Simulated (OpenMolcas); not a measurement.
**Run report: Nb⁴⁺ complex, multiconfigurational calculation**

System: Nb⁴⁺ with 6 ligands (H2O; octahedron, 2.04 Å), with no charges around it.
Method: state-averaged SS-CASPT2, IPEA shift 0.25, real shift 0.3 hartree, closed shells 4s 4p of the metal and the valence shells of the ligands correlated, active space 1 electron in the shell 4d, basis ANO-RCC-VTZP on the metal and ANO-RCC-VDZP on the ligands, DKH2 scalar Hamiltonian, spin-orbit coupling by RASSI with atomic mean-field integrals (OpenMolcas).

**Summary**

- outcome: converged
- energy of the lowest spin-free term: −4273.48687 hartree
- energy of the lowest spin-orbit level: −4273.48833 hartree
- CASPT2 correlation energy: −1.6206 hartree
- largest spread among components of a term: 4.9 cm⁻¹
- lowest reference weight: 0.739
- hardware: 1 thread of Intel Xeon (Sapphire Rapids), 192 GiB of memory available, shared host
- wall time: 70 s

**Remarks**

Caveats: covalent bonds, ligand orbitals missing from the active space; distances are set from ionic radii, not optimised.

**Input file**
```
&GATEWAY
Coord
19

Nb 0.0 0.0 0.0
O 2.040000 0.000000 0.000000
H 2.616978 0.779741 0.000000
H 2.616978 -0.779741 0.000000
O 0.000000 2.040000 0.000000
H 0.000000 2.616978 0.779741
H 0.000000 2.616978 -0.779741
O -2.040000 0.000000 0.000000
H -2.616978 0.779741 0.000000
H -2.616978 -0.779741 0.000000
O 0.000000 -2.040000 0.000000
H 0.000000 -2.616978 0.779741
H 0.000000 -2.616978 -0.779741
O 0.000000 0.000000 2.040000
H 0.779741 0.000000 2.616978
H -0.779741 0.000000 2.616978
O 0.000000 0.000000 -2.040000
H 0.779741 0.000000 -2.616978
H -0.779741 0.000000 -2.616978
Basis=Nb.ANO-RCC-VTZP,H.ANO-RCC-VDZP,O.ANO-RCC-VDZP
Group=XYZ
NoMove
AngMom=0.0 0.0 0.0
AMFI
RICD
&SEWARD
&RASSCF
FileOrb=start.orb
Symmetry=1
Spin=2
nActEl=1 0 0
Inactive=24 24
Ras2=5 0
CIRoot=5 5 1
SDav=5
CIMx=300
Iter=150 100
PrWF=0.3
OrbListing=Nothing
MaxOrb=0
LevShft=1.0
>>> COPY $Project.JobIph JOB001
&RASSI
NrOfJobIphs=1 5
1 2 3 4 5
IphNames
JOB001
EJob
SpinOrbit
DIPRint=1.0
SOCoupling=1000.0
Subsets=2
Property=9
'ANGMOM' 1 'ANGMOM' 2 'ANGMOM' 3 'MLTPL  1' 1 'MLTPL  1' 2 'MLTPL  1' 3
'AMFI' 1 'AMFI' 2 'AMFI' 3
SOProperty=3
'ANGMOM' 1 'ANGMOM' 2 'ANGMOM' 3
>>> COPY JOB001 $Project.JobIph
&CASPT2
Multistate=5 1 2 3 4 5
NoMult
Frozen=11 9
IPEA=0.25
Shift=0.3
MaxIter=60
WThr=0.0 0.3 0.05
PrWF=0.5
NoMix
```

The file start.orb holds starting orbitals from an earlier step. A driver script formed the levels outside the program, from RASSI's spin-orbit matrix and the CASPT2 energies (for multi-state variants, the effective Hamiltonian), averaged over the components of each term or state. The log and the time are those of the CASPT2 step.

Command:
```bash
OMP_NUM_THREADS=1 MOLCAS_MEM=2457 MOLCAS_PROJECT=a pymolcas a.inp > a.log  # once for each step of the input, in one work folder
```

**Output (extracts)**
```
--- CASPT2 ---
Orbital specifications:
      -----------------------

      Symmetry species                           1   2
                                                ag  au
      Frozen orbitals                           11   9
      Inactive orbitals                         13  15
      Active orbitals                            5   0
      Secondary orbitals                        79  80
      Deleted orbitals                           0   0
      Number of basis functions                108 104
Type of calculation                        SS-CASPT2
      Fock operator                              state-specific
      IPEA shift                                 0.25
      Real shift                                 0.30
      Imaginary shift                            0.00
      The input orbitals will be transformed to quasi-canonical
Reference energy:       -4271.8662527475
      E2 (Non-variational):      -1.5144700061
      Shift correction:          -0.1061447285
      E2 (Variational):          -1.6206147346
      Total energy:           -4273.4868674821
      Residual norm:              0.0000001871
      Reference weight:           0.73865
      Contributions to the CASPT2 correlation energy
      Active & Virtual Only:         -0.0000000006
      One Inactive Excited:          -0.0660137166
      Two Inactive Excited:          -1.4484562889
Reference energy:       -4271.8662527475
      E2 (Non-variational):      -1.5144750171
      Shift correction:          -0.1061456967
      E2 (Variational):          -1.6206207138
      Total energy:           -4273.4868734613
      Residual norm:              0.0000001873
      Reference weight:           0.73865
      Contributions to the CASPT2 correlation energy
      Active & Virtual Only:         -0.0000000006
      One Inactive Excited:          -0.0660211083
      Two Inactive Excited:          -1.4484539082
::    CASPT2 Root  1     Total energy:  -4273.48686748
::    CASPT2 Root  2     Total energy:  -4273.48687346
::    CASPT2 Root  3     Total energy:  -4273.48686765
::    CASPT2 Root  4     Total energy:  -4273.33062812
::    CASPT2 Root  5     Total energy:  -4273.33060580
```

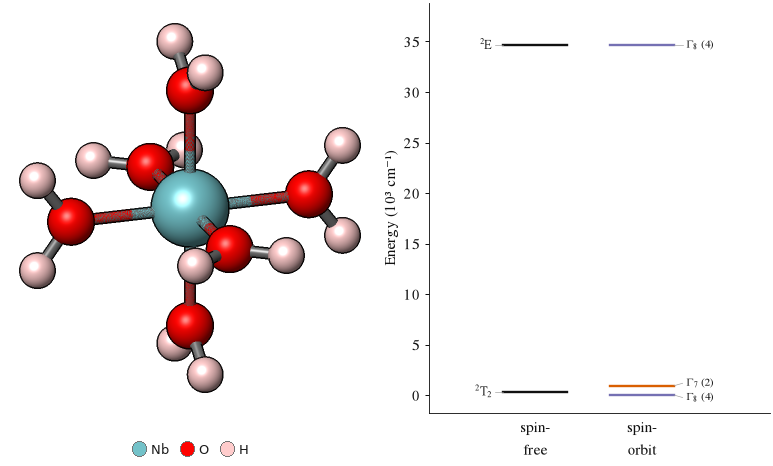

*Nb⁴⁺ (4d) with 6 ligands, H₂O, at 2.04 Å (arrangement: octahedron, Th), and its levels. Labels give the representation in O, Td, D4 or D3 as the site allows (double group for half-integer spin) where it could be assigned and, in brackets, the degeneracy; spin-free states, where drawn, share the zero of the spin-orbit levels.*

The ground level is Γ₈, 4-fold degenerate, 100 % from states of spin multiplicity 2. The next level lies at 928 cm⁻¹ (Γ₇). The lowest spin-free state is ²T₂; of the same spin there follows at 34,300 cm⁻¹ (²E) above it. A ligand-field fit to the spin-free states gives |10Dq| = 34,300 cm⁻¹.
